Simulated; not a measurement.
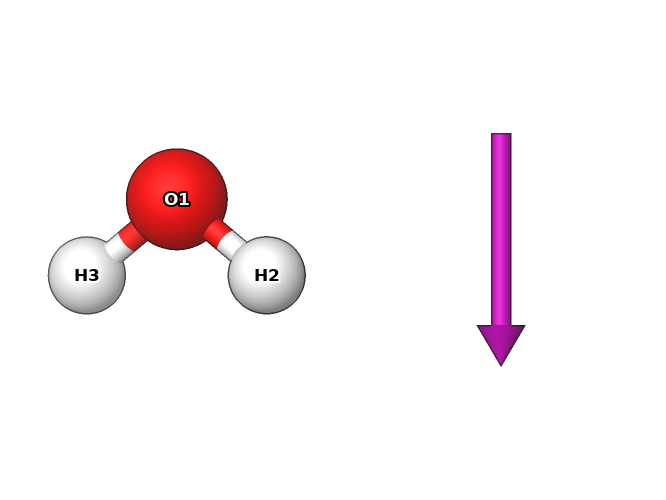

The arrow beside the molecule shows the direction of the dipole moment, from the negative to the positive end (its length means nothing). The geometry was computed by an optimisation with PBE0-D4/def2-TZVP. Method: RKS PBE0-D4/def2-TZVP.

### Estimate the dipole moment.

2.07 D; it points from the side of O1 to the side of H2, H3 (the outermost atoms at the two ends).

Timing: a run of the PBE0-D4/def2-TZVP vibrational analysis behind this (3 atoms in its input) took 0.5 s of wall time on 8 threads of Arm Neoverse V1. The host was shared, so the time is rough. The program was a development build.
